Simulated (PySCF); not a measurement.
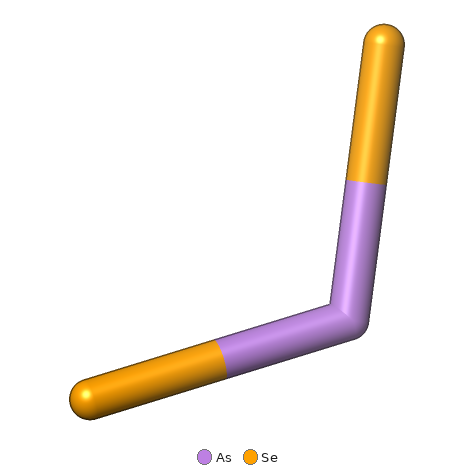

The species has charge −1 and is a spin singlet. The geometry was computed by an optimisation with PBE0/def2-SVPD. Properties computed with RKS-based PBE0, As def2-SVPD, Se def2-SVPD; non-relativistic; density fitting (PySCF 2.14.0).

What does the calculation give?

The species is AsSe₂⁻ (`[Se]=[As][Se-]`).
- HOMO energy (Kohn–Sham orbital): −1.61 eV
- mean static polarisability: 123.4 bohr³

The PySCF run behind this (3 atoms in its input) took 33 s (wall time) on 4 threads (processor not recorded).
